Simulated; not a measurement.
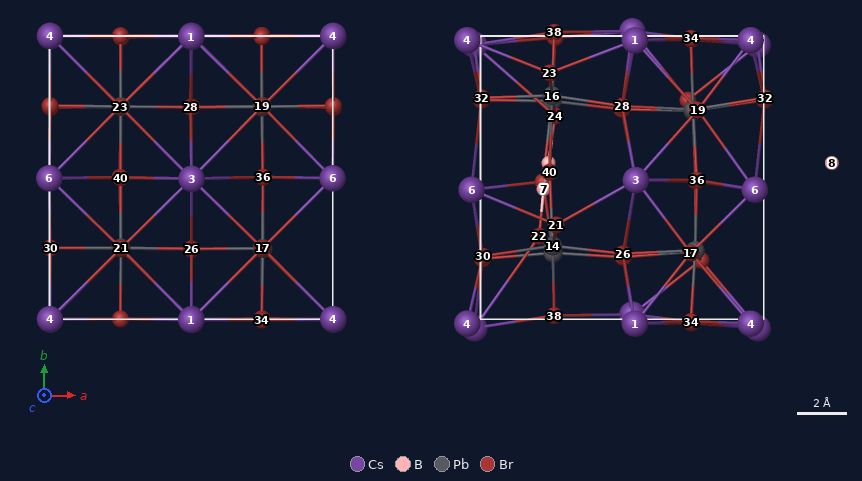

Two geometries of a defect cell of composition Cs$_{6}$B$_{2}$Pb$_{8}$Br$_{24}$, drawn at one scale. One is the start of a relaxation, the other its converged end. Style: ball-and-stick. Shown: the cell of the calculation (origin shifted), along the c axis.

Theory: DFT, PBEsol, PAW, plane waves. Settings: plane-wave cutoff 420 eV; k-point mesh 1 × 1 × 1; mesh shifted by (0.25, 0.25, 0.25); collinear spin; atoms relaxed in a fixed cell; force threshold 0.03 eV/Å; at most 80 steps.

Which geometry has the lower energy?

Answer. The right one is the relaxed one. After 37 accepted moves (38 points after the start) the energy has fallen by 9.297 eV per cell of the calculation. The largest force component goes from 0.29 to 0.02 eV/Å. 1 step only repeated the SCF at the same geometry. The largest move is that of a B atom, 3.34 Å roughly along −a. By element the largest moves are B 3.34 Å, Br 1.41 Å, Cs 0.60 Å, Pb 0.50 Å. The lattice vectors keep their values. Some distances before and after: B–B 5.857 → 1.538 Å, B–Br 4.165 → 2.005 Å, B–Br 4.143 → 2.007 Å, B–Br 4.115 → 2.013 Å. New bonds form: B–B (5.86 → 1.54 Å), B–Br (4.11 → 2.01 Å), B–Br (4.14 → 2.01 Å), B–Br (4.16 → 2.00 Å). Bonds break: Br–Cs (4.17 → 5.52 Å), Br–Cs (4.19 → 5.84 Å), Br–Cs (4.21 → 5.71 Å). Bond angles that change, for instance: Cs–Br–Cs 90.2° → 137.3°, Br–Pb–Br 90.0° → 136.5°, Pb–Br–Pb 179.3° → 134.1°. The program noted that the starting moments weren't kept.

Cost: a run of the PBEsol relaxation behind this (40 atoms in its input) took 75 s on one NVIDIA GB300 GPU, with 8 threads of Arm Neoverse V2. Command: `dft run in.yaml --threads 8 --pin off --max-ram 118750MiB --runs-dir r --events-out ev --progress --plain --backend cuda --devices 0,`. The host was shared, so the time is rough. The program was a development build.
